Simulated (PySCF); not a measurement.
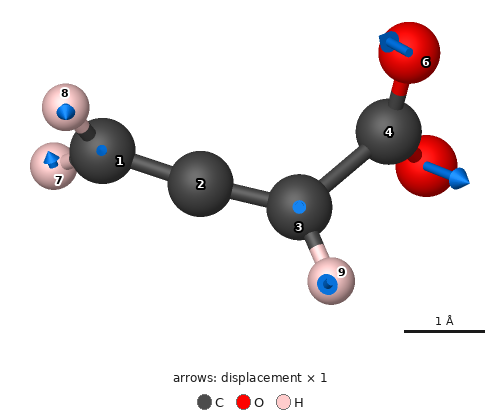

A relaxation of C$_{4}$H$_{3}$O$_{2}$ (charge −1). The starting structure is drawn; blue arrows show the displacements, at their true length. The two geometries are superimposed by the best rigid fit.

Style: ball-and-stick. Shown at a tilt.

The start comes from GFN2-xTB.

Theory: PBE0-D3(BJ)/def2-SVP geometry optimisation, gas phase (PySCF 2.14.0, density-fitted response routines). 

Atoms of which element are displaced furthest, and by how much?

Oxygen: up to 0.87 Å, against 0.38 Å for hydrogen.

What did the optimiser do to the structure, and how much energy did it gain?

The energy falls by 0.125 eV in 9 geometry steps. The largest force component goes from 1.5 to 0.018 eV/Å. The atom that moves furthest after the best rigid fit is an O atom (0.87 Å). By element the largest moves are O 0.87 Å, H 0.38 Å, C 0.15 Å. Some distances before and after: C–C 1.281 → 1.306 Å, C–C 1.598 → 1.576 Å, C–H 1.081 → 1.097 Å, C–O 1.228 → 1.236 Å. Bond angles that change, for instance: C–C–H 124.5° → 119.3°, C–C–C 174.2° → 178.8°, C–C–C 123.0° → 125.6°. Among other motions, groups turn about C–C by about 50°.

Limits of the set-up: the basis has no diffuse functions, which an anion needs.

Cost: the PBE0-D3(BJ)/def2-SVP geometry optimisation behind this (9 atoms in its input) took 25 s (wall time) on one thread (processor not recorded).
